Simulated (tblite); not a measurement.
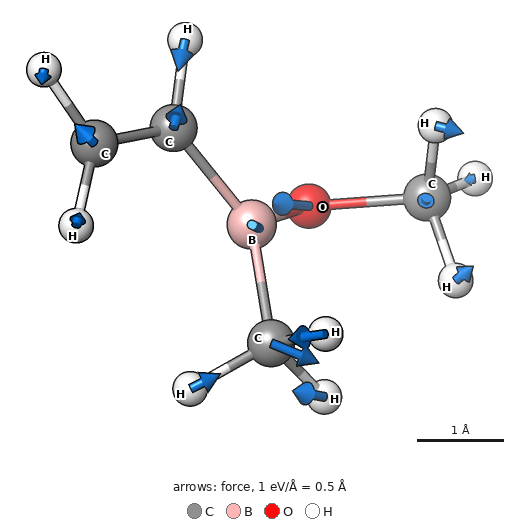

Starting geometry of C4H9BO with the computed forces as blue arrows. A ball-and-stick model, seen at a tilt.

Level of theory: tblite, GFN2-xTB geometry optimisation, gas phase. 

What follows when this structure is relaxed?

Answer. It isn't relaxed: the largest force vector, on the O atom, is 1.80 eV/Å. The final displacements have little in common with the starting forces (cosine between the two patterns 0.24). The energy falls by 23.1 kcal/mol in 97 geometry steps. An H atom moves most after the best rigid fit: 1.05 Å. Largest moves by element: H 1.05 Å, O 1.02 Å, B 0.35 Å, C 0.27 Å. Among the contacts that change: B–O 1.469 → 1.339 Å, C–H 1.125 → 1.090 Å, B–C 1.540 → 1.571 Å, B–C 1.586 → 1.597 Å. Among the angles between lasting bonds that change: B–O–C 106.4° → 126.9°, B–C–H 105.6° → 111.2°, H–C–H 114.5° → 109.1°. Among other motions, groups turn about B–O by about 70°, C–O by about 60°, B–C by about 50°.

Timing: a run of the GFN2-xTB geometry optimisation behind this (15 atoms in its input) took 0.45 s of wall time on one thread of Arm Neoverse V1, with a peak memory of 0.18 GiB. The host was shared, so the time is rough.
